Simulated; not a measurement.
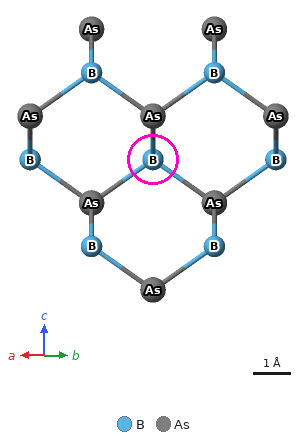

Perfect BAs. The picture is a ball-and-stick view of the atoms within 4.6 Å of one point, in a slice 4.2 Å thick across the line of sight, seen along [110].

Method: DFT, PBEsol, PAW, plane waves. Settings: plane-wave cutoff 420 eV; k-point mesh 1 × 1 × 1; mesh shifted by (0.25, 0.25, 0.25); collinear spin. Fermi-Dirac smearing of 0.01 eV. A uniform background neutralises the charged cell. The axes drawn are those of the host's conventional cell.

A boron atom is replaced by tin at the ringed place, in charge state −1. The supercell has 64 sites, and the atoms are relaxed at the host's cell.

Predict the relaxed surroundings of the defect.

In the host the B atom has 4 As at 2.06 Å; the Sn atom ends with 4 As at 2.45 to 2.47 Å. Of the host's atoms, an arsenic atom moves furthest from its site, by 0.40 Å. The cell ends without a net magnetic moment.

The relaxed defect, seen from the same direction:

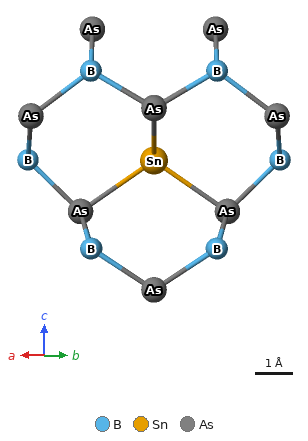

Limits of the set-up: the cell is charged, on a uniform background, and energies carry no finite-size correction.

Cost: the PBEsol relaxation behind this (64 atoms in its input) took 5.5 s on one NVIDIA GB200 GPU, with 8 threads of Arm Neoverse V2. Launch command: `dft run in.yaml --threads 8 --pin off --max-ram 118750MiB --runs-dir r --events-out ev --progress --plain --backend cuda --devices 0, --max-vram 170GiB`. The machine was shared, so the time is rough. The program was a development build.
